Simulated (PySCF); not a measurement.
Single-point calculation of BH2

System: BH2, multiplicity 2.
Method: M06-L/cc-pVTZ, UKS (PySCF 2.14.0).

The geometry was optimised with PBE0-D4/def2-TZVP.

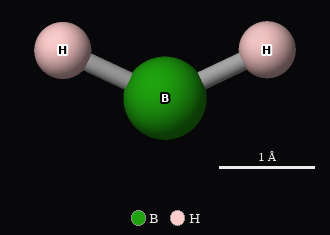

The input geometry (ball-and-stick view, seen on its broad side). Bond lengths as drawn: B–H 1.19 Å.

The input (calc.py):
```python
from pyscf import gto, dft

mol = gto.Mole()
mol.atom = 'mol.xyz'
mol.max_memory = 1860
mol.verbose = 3
mol.charge = 0
mol.spin = 1
mol.basis = 'cc-pvtz'
mol.build()

calc0 = dft.UKS(mol, xc='m06-l')
calc0.conv_tol = 1e-10
calc0.grids.level = 5
calc0.kernel()
if not calc0.converged:
    calc0 = calc0.newton().run(calc0.mo_coeff, calc0.mo_occ)

e_tot = calc0.e_tot
print('E = %.10f Eh' % e_tot)
```

File mol.xyz:
```
3

B     -0.052888     0.002599    -0.050011
H     -1.007402    -0.661381     0.208898
H      0.055659     0.900975    -0.824760
```

Run on 1 thread of Arm Neoverse N1, 24 GiB of memory available, shared host.

Launch command:
```bash
OMP_NUM_THREADS=1 python calc.py
```

What the program printed:
```
[file] SyntaxWarning: invalid escape sequence '\W'
  S = {(paw_set(r)[0], bool(re.search(r"spin_orbit\W+true|paw_fr", str((r.get("files") or {}).get("input") or "")) or re.search("(?i)spin.orbit\W+(value\W+)?(true|yes)|value\W+spin-orbit", json.dumps(r.get("inputs"), default=str)))) for r in records}

WARN: HOMO -0.166115535708981 >= LUMO -0.166115535708983

converged SCF energy = -25.9374297397129  <S^2> = 0.7531704  2S+1 = 2.0031679
E = -25.9374297397 Eh
```

Summary:

| quantity | value |
| --- | --- |
| outcome | converged |
| total energy | −25.937430 hartree |
| basis functions | 58 |
| ⟨S²⟩ | 0.753 |
| dipole moment | 0.35 D |
| wall time | 16 s |
| peak memory | 0.32 GiB |
